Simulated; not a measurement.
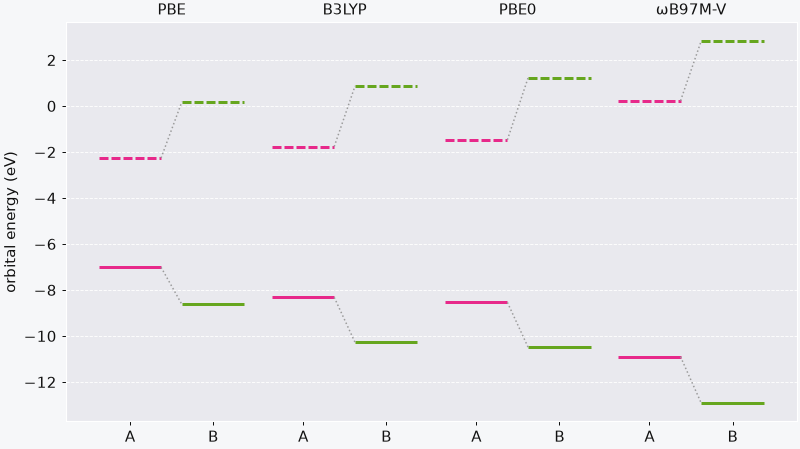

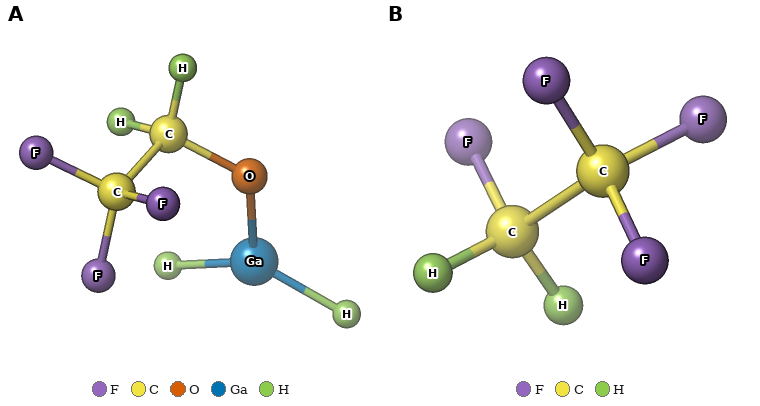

One change: A, C₂H₄F₃GaO (SMILES FC(F)(F)C[O][GaH2]), becomes B, C₂H₂F₄ (SMILES FCC(F)(F)F). GaH₂O (bound through O) on C is replaced by F. HOMO (solid) and LUMO (dashed) computed in def2-TZVPP at PBE0-D4/def2-TZVP geometries, both minima by their frequencies, gas phase. Empty levels above zero depend strongly on the basis.

What does the change do to HOMO and LUMO?

PBE: the HOMO falls by 1.61 eV, the LUMO rises by 2.44 eV, and the separation goes from 4.75 to 8.81 eV. B3LYP: the HOMO falls by 1.96 eV, the LUMO rises by 2.63 eV, and the separation goes from 6.56 to 11.15 eV. PBE0: the HOMO falls by 1.96 eV, the LUMO rises by 2.71 eV, and the separation goes from 7.07 to 11.74 eV. ωB97M-V: the HOMO falls by 2.02 eV, the LUMO rises by 2.62 eV, and the separation goes from 11.14 to 15.78 eV.

Do the functionals agree on the effect?

They agree on the direction for both levels; the HOMO shift lies between −2.02 and −1.61 eV and the LUMO shift between 2.44 and 2.71 eV, while the separations themselves differ by up to 7.0 eV between functionals.

Known limits of this run: one conformer of each flexible molecule.
